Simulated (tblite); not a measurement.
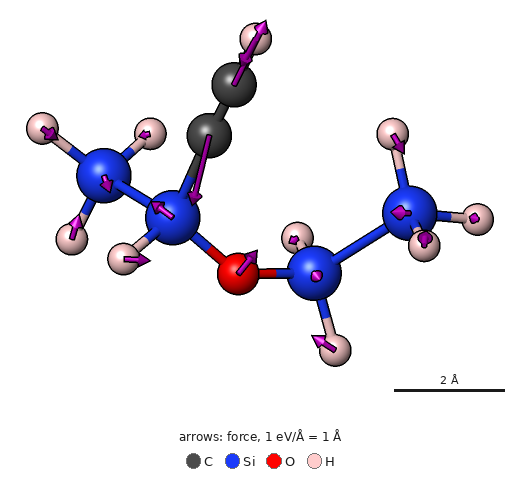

Starting geometry of C2H10OSi4 with the computed forces as purple arrows. The picture is a ball-and-stick view, seen from a free direction.

Method: GFN2-xTB geometry optimisation, gas phase (tblite 0.8.0). 

Is this structure relaxed? If not, where do the atoms go?

It isn't relaxed: the largest force vector, on a C atom, is 1.55 eV/Å. The final displacements follow the starting forces only in part (cosine between the two patterns 0.31). The energy falls by 0.265 eV in 64 geometry steps. An H atom moves most after the best rigid fit: 0.33 Å. By element the largest moves are H 0.33 Å, O 0.31 Å, Si 0.09 Å, C 0.04 Å. Among the contacts that change: Si–Si 2.343 → 2.304 Å, O–Si 1.663 → 1.624 Å, H–Si 1.499 → 1.469 Å, C–Si 1.884 → 1.860 Å. Bond angles that change, for instance: Si–O–Si 139.6° → 157.4°, Si–Si–H 108.4° → 119.2°, Si–Si–H 109.7° → 116.7°. The run took 0.63 s on 1 thread of Arm Neoverse V1, on a shared host.
